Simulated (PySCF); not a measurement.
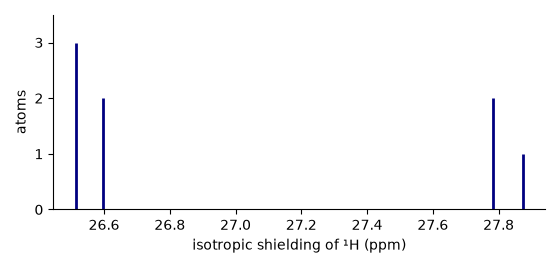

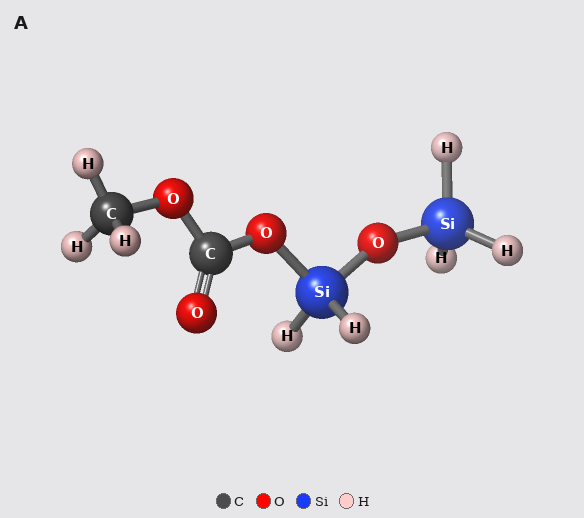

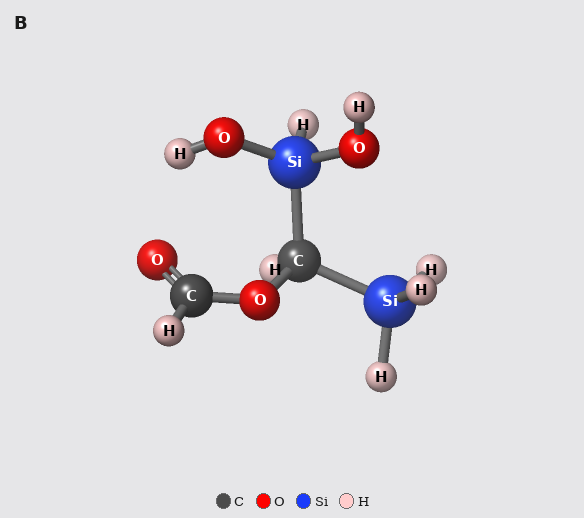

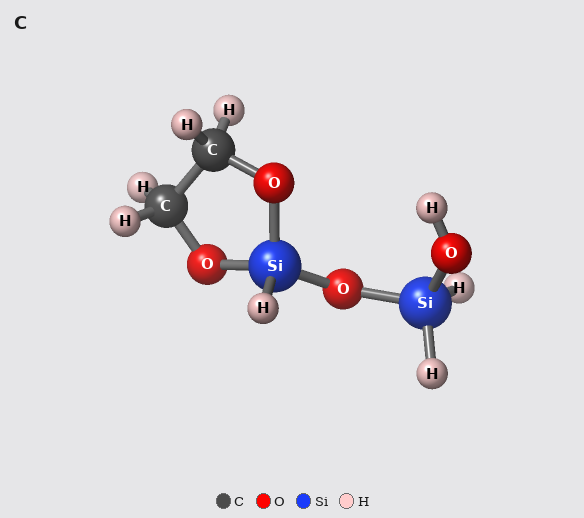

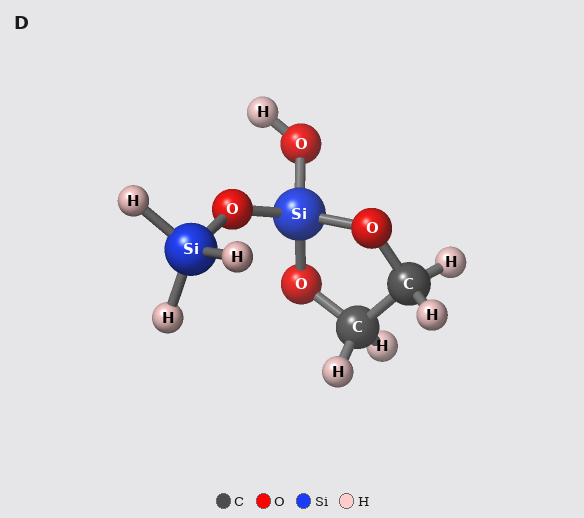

The sticks are computed shieldings of one of the molecules, for one fixed geometry (GFN2-xTB) with near-equal lines merged to their mean. Low shielding means a high chemical shift. Method: GIAO PBE0/pcSseg-1 NMR shielding, non-relativistic, gas phase (PySCF 2.14.0).

> Which molecule gives this pattern?

A, `COC(=O)O[SiH2]O[SiH3]`. Its 8 H atoms give lines at 26.51 (3 atoms), 26.60 (2 atoms), 27.78 (2 atoms), 27.87 ppm.

The geometry is semi-empirical. Around Si such bond lengths and angles can be off by a tenth of an ångström or more and by several degrees, and values that hang on the shape move with them.

Timing: 4 timed runs behind this (PBE0/pcSseg-1 NMR shielding; inputs of 16 atoms) took 54 to 67 s of wall time each, on one thread of Arm Neoverse N1. The hosts were shared with other jobs, which can slow a run.
